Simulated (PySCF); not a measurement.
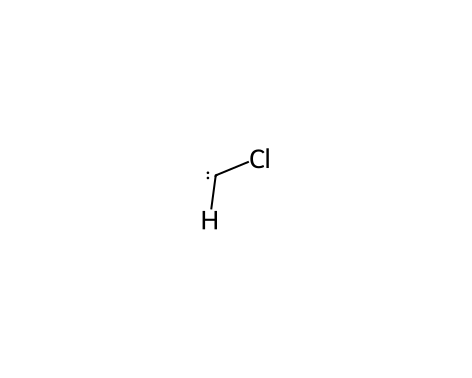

Skeletal drawing of a molecule.

Transcribe the drawing into SMILES.

Answer. [CH]Cl

Give the formula, hydrogens included.

Answer. CHCl.

An optimisation with GFN2-xTB gave a structure of which point group?

Answer. Cs.

More results for the same structure follow; atom numbers are the same in all pictures, views and colours differ. Computed geometry: GFN2-xTB optimisation. No frequency run is at hand to confirm it as a minimum.

### Geometry

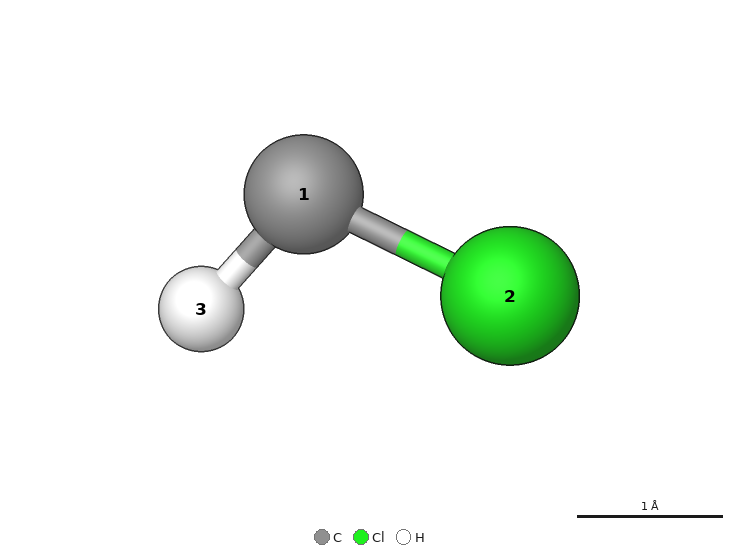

The atoms are numbered. No frequency run is at hand to confirm it as a minimum.

What is the geometry at C1?

Answer. C1 has 2 neighbours (Cl2 at 1.64, H3 at 1.11 Å); the arrangement is bent.

### Electronic properties

No frequency run is at hand to confirm it as a minimum. Properties computed with PBE0/pcSseg-1, gas phase (PySCF 2.14.0).

Predict the main results.

- dipole moment: 1.88 D
- HOMO energy (Kohn–Sham orbital): −6.61 eV
- LUMO energy (Kohn–Sham orbital): −3.08 eV
- HOMO–LUMO gap: 3.53 eV

### NMR shielding

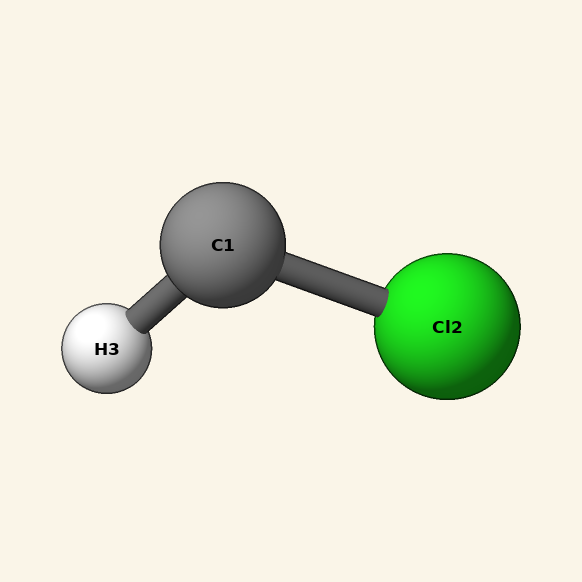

No frequency run is at hand to confirm it as a minimum. Level of theory: GIAO PBE0/pcSseg-1 NMR shielding, non-relativistic, gas phase (PySCF 2.14.0). Principal shieldings σ11 ≤ σ22 ≤ σ33, span Ω = σ33 − σ11, skew κ = 3(σiso − σ22)/Ω.

Give the shielding tensors of the Cl atoms.

```csv
atom,σ11,σ22,σ33,σiso,Ω,κ
Cl2,−4075.8,−273.9,944.8,−1135.0,5020.7,−0.51
```

Shieldings and span in ppm.

### Quadrupole coupling

No frequency run is at hand to confirm it as a minimum. Electric field gradients from the ground-state density, PBE0/pcSseg-1 (PySCF 2.14.0), non-relativistic apart from any core potentials.

Give the largest field-gradient component, the quadrupole coupling constant and the asymmetry for 35Cl at Cl2 (Q = −81.7 mb), 2H at H3 (Q = 2.86 mb).

```csv
atom,V_zz (a.u.),e²qQ/h (MHz),η
Cl2,−2.973,57.1,0.58
H3,0.263,0.177,0.13
```

The PBE0/pcSseg-1 NMR shielding run behind this (3 atoms in its input) took 1.5 s of wall time on one thread (processor not recorded).
